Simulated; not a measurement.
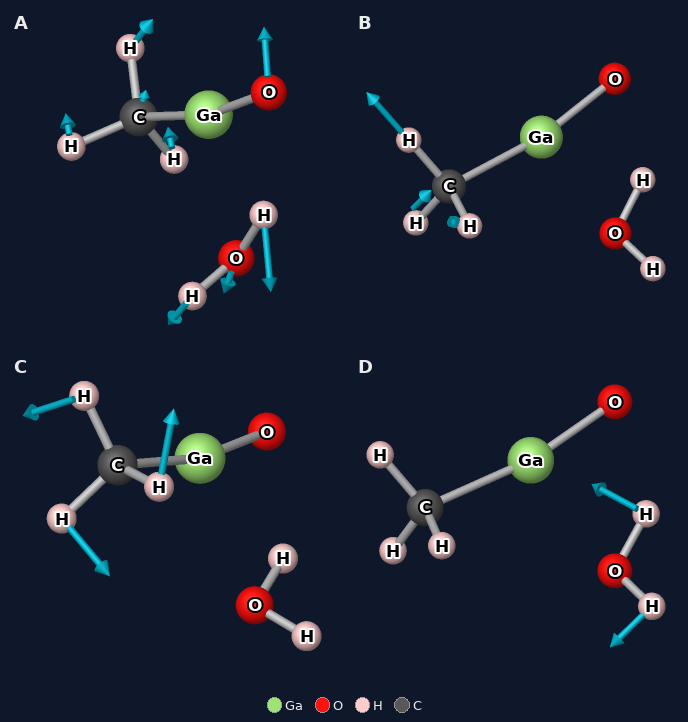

4 normal modes of one molecule or complex, as arrows. Harmonic vibrations computed with RKS PBE0-D4/def2-TZVP at a stationary point of the same level.

> Match the panels to the wavenumbers 58 cm⁻¹, 240 cm⁻¹, 1590 cm⁻¹, 3169 cm⁻¹.

A: 240 cm⁻¹
B: 3169 cm⁻¹, out-of-phase stretching of 2 C–H bonds
C: 58 cm⁻¹
D: 1590 cm⁻¹, H–O–H bending

Run time: the PBE0-D4/def2-TZVP vibrational analysis behind this (9 atoms in its input) took 96 s of wall time on 4 threads (processor not recorded). The program was a development build.
